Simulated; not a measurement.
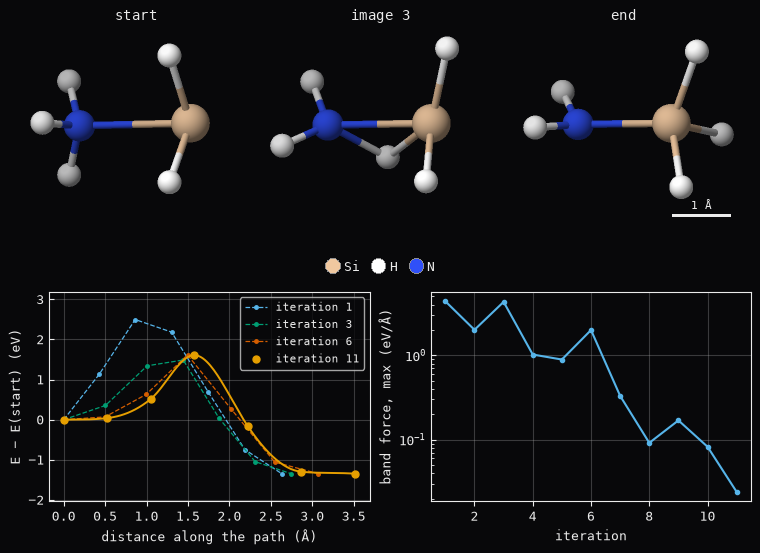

A search for the minimum-energy path of SiNH5 by the nudged elastic band. Images are numbered from 0 (start) to 6 (end). The plot follows the band through its iterations. Style: ball-and-stick. Shown from a free direction.

These are results of an electronic-structure code, RKS PBE0-D4/def2-SVP, not measurements. Settings: 5 movable images; climbing image.

> How did the profile develop, and is the result final?

The run is converged, with reservations. The band converged in 11 iterations. The largest component of the band force went from 4.4 to 0.024 eV/Å. The climbing image converged on the top of the path. Its curvatures weren't checked. The largest force component is 0.25 eV/Å at the start and 0.25 eV/Å at the end; unless such forces sit on atoms held in place, that end is no minimum, and the barrier measured from it can be far off. The first iteration put the highest image at 2.50 eV. Forward barrier 1.61 eV, backward barrier 2.96 eV, with image 3 at the top; the reaction energy is −1.35 eV.

Timing: the run behind this (7 atoms in its input) needed 45 s (wall time) on 2 threads of Arm Neoverse V2. The command was `dft run in.yaml --threads 2 --pin off --events-out ev --progress --plain --max-ram 4352MiB`. The host was shared, so the time is rough. The program was a development build.
